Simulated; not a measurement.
## Electronic structure of CH5NZn in real space

The calculation's input:

```
crystal:
  periodic: [false, false, false]
  atoms:
    - { symbol: "N", position_ang: [-0.2135, 0.435, -0.9719] }
    - { symbol: C, position_ang: [0.3431, 0.2219, 0.3118] }
    - { symbol: Zn, position_ang: [0.1226, -1.7328, 0.4028] }
    - { symbol: H, position_ang: [-1.1874, 0.1923, -0.924] }
    - { symbol: H, position_ang: [-0.2581, 1.5068, -1.1574] }
    - { symbol: H, position_ang: [-0.1469, 0.8495, 1.1001] }
    - { symbol: H, position_ang: [1.4563, 0.4696, 0.2783] }
    - { symbol: H, position_ang: [-0.0239, -1.9994, 0.9044] }
basis:
  gaussian: { orbitals: def2-SVP }
hamiltonian:
  xc: { name: BHLYP }
  dispersion: d4
relax:
  f_tol: 0.02
  max_steps: 50
output:
  orbitals: {}
```

Launched as:

```sh
dft run input.yaml --threads 2 --pin off --max-ram 3072MiB --backend cpu --events-out ev --progress --plain --runs-dir out
```

The fields are those of the run's last geometry, not of the input's.

These are results of RKS BHLYP-D4/def2-SVP, not measurements.

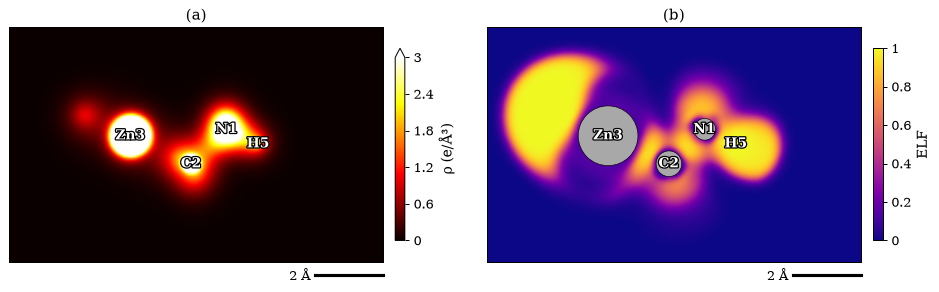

Figure 1. (a) total electron density; (b) electron localisation function on the plane of atoms C2, N1 and H5. Grey discs cover the atomic cores in the ELF map.

Q: What do the fields say about this system?

A:
- The plane passes through N, C, Zn and H nuclei.
- C–N (1.46 Å): the density is about 1.9 e/Å³ at the midpoint; the ELF peaks at about 0.95 between the atoms, as expected for a covalent bond.
- C–Zn (1.98 Å): the density is about 0.73 e/Å³ at the midpoint; the ELF peaks at about 0.95 in the valence shell of C, 0.6 Å from its nucleus, and is about 0.45 at the midpoint.
- N–H (1.01 Å): ρ is about 2.8 e/Å³ halfway; the ELF climbs to about 1 towards the hydrogen, as it does in any bond to H (a covalent bond by its length).

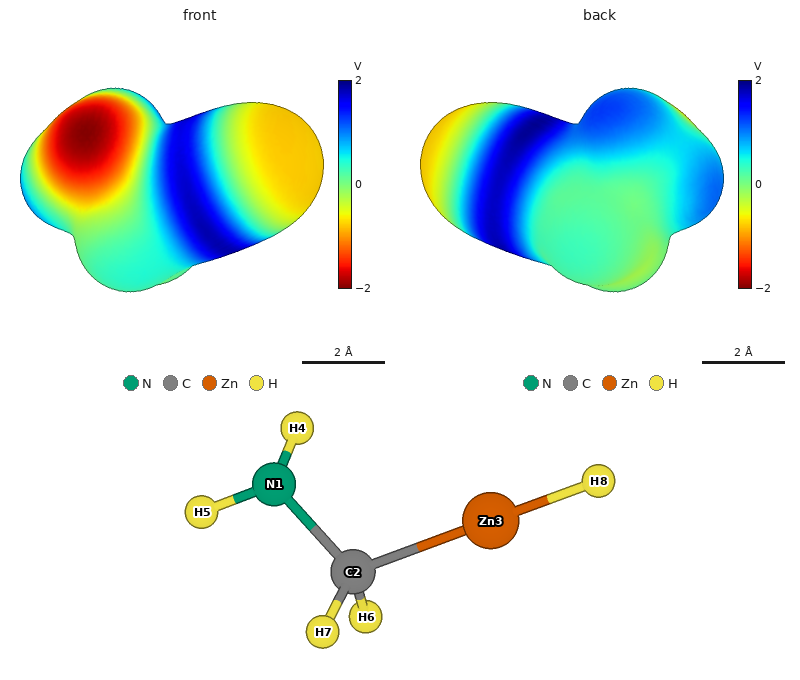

Figure 2. The electrostatic potential painted on the density surface at 0.002 e/bohr³, seen from the front and from behind; red is negative and blue positive. The bare structure is drawn below in the same view.

Q: Which sites attract a positive test charge, and which a negative one?

A: A positive charge is drawn to the negative regions and a negative charge to the positive ones. The most negative region (about −1.9 V) lies over N1, the most positive (about +1.9 V) over Zn3. N1 is a likely acceptor of a hydrogen bond.

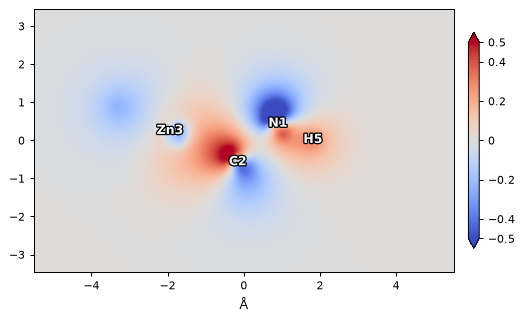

Figure 3. The HOMO on the plane of atoms C2, N1 and H5 (values in Å⁻³ᐟ²; the overall sign is arbitrary).

Q: Describe this orbital and give its energy.

A: Its weight (Hirshfeld) is mainly on N1 (about 45 %), C2 (about 25 %), Zn3 (about 10 %) and H6 (about 10 %). Its energy is −7.32 eV.

Timing: the BHLYP-D4/def2-SVP relaxation behind this (8 atoms in its input) took 27 s of wall time on 2 threads of Intel Xeon Platinum 8488C (Sapphire Rapids), with a peak memory of 0.19 GiB. The host was shared with other jobs. The program was a development build.
